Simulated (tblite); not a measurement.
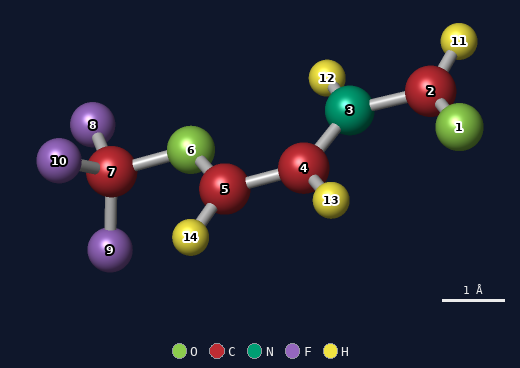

**Figure 1.** The structure (ball-and-stick view, seen at a tilt; atoms are numbered from 1 in the order of the input). Bond lengths as drawn: C–C 1.39 Å, C–F 1.30 to 1.32 Å, C–H 1.09 to 1.10 Å, C–N 1.33 to 1.44 Å, C–O 1.18 to 1.40 Å and H–N 1.02 Å.

**Frequency calculation, with input and output: C₄H₄F₃NO₂ (charge +1)**

System: C₄H₄F₃NO₂, charge +1, multiplicity 2, SMILES O=CN[CH+][CH]OC(F)(F)F.
Method: GFN2-xTB harmonic vibrations, gas phase (tblite 0.8.0).

It belongs to a series of runs on one base structure; here: electron removed.

### Input
```
{"job": {"kind": "ir", "xc": "GFN2-xTB", "basis": "xTB"}, "charge": 1, "multiplicity": 2}
O      3.451613    -0.056463     1.106125
C      3.005425    -0.012714     0.013072
N      1.587620    -0.010039    -0.214596
C      0.724924    -0.033368     0.792049
C     -0.656080    -0.018502     0.639920
O     -1.184958     0.029357    -0.574704
C     -2.575071     0.038833    -0.714434
F     -2.836245     0.089965    -1.989650
F     -3.088134    -1.052469    -0.181642
F     -3.082561     1.087134    -0.096876
H      3.562516     0.029532    -0.929407
H      1.243477     0.026075    -1.174378
H      1.153787    -0.069032     1.791908
H     -1.306988    -0.048783     1.510445
```

The first line tells a small driver script what to run in tblite; the rest is the geometry in Å.

Run as:
```bash
OMP_NUM_THREADS=1 python <driver script> task.json out
```

### Log
```
mode    cm-1     km/mol
  1    -102.6      5.76
  2      25.2      0.04
  3      57.3     14.18
  4      81.6     11.55
  5     115.4     22.53
  6     181.3      4.09
  7     205.9      4.72
  8     328.1     13.23
  9     384.7      0.80
 10     385.2      4.10
 11     495.3     21.18
 12     538.8     19.19
 13     559.2      9.79
 14     634.7     54.04
 15     646.0     45.29
 16     753.4     58.88
 17     792.7     41.54
 18     851.1      3.72
 19     911.6     22.37
 20     916.4     53.27
 21     932.1      3.65
 22    1018.6    966.98
 23    1091.7     44.48
 24    1124.5    421.35
 25    1186.1     43.54
 26    1201.2    215.33
 27    1231.0    200.08
 28    1256.1     59.42
 29    1302.7    108.70
 30    1386.5    181.77
 31    1513.1    115.00
 32    1783.1    171.17
 33    2912.1     21.66
 34    3006.7     42.84
 35    3020.2     62.26
 36    3300.5     63.08
```

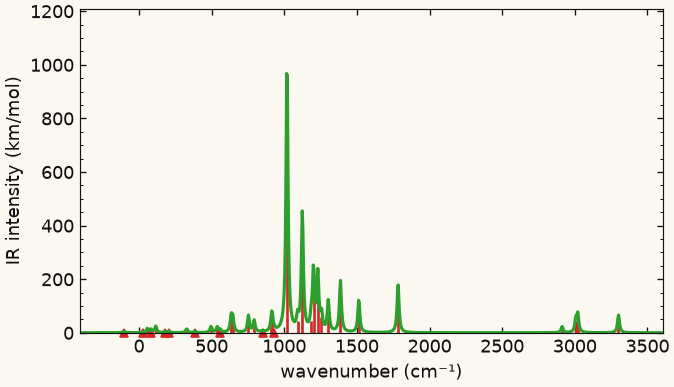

**Figure 2.** Harmonic infrared spectrum, unscaled: sticks (degenerate modes added up, dark ones marked on the axis) with a Lorentzian envelope of 16 cm⁻¹ full width, scaled to the tallest stick; imaginary modes are drawn at negative wavenumbers. 36 modes from 103i to 3300 cm⁻¹, 1 imaginary beyond 8i (103i cm⁻¹): a first-order saddle point, if the geometry is stationary. The strongest line is at 1019 cm⁻¹ (967 km/mol).

### Key numbers

- outcome: converged
- total energy: −961.4543 eV
- zero-point energy: 51.6510 kcal/mol
- hardware: 1 CPU thread, shared host
- peak memory: 0.17 GiB

Cost: the GFN2-xTB harmonic vibrations run behind this (14 atoms in its input) needed 0.43 s on one thread of Arm Neoverse V1. The machine was shared with other jobs.
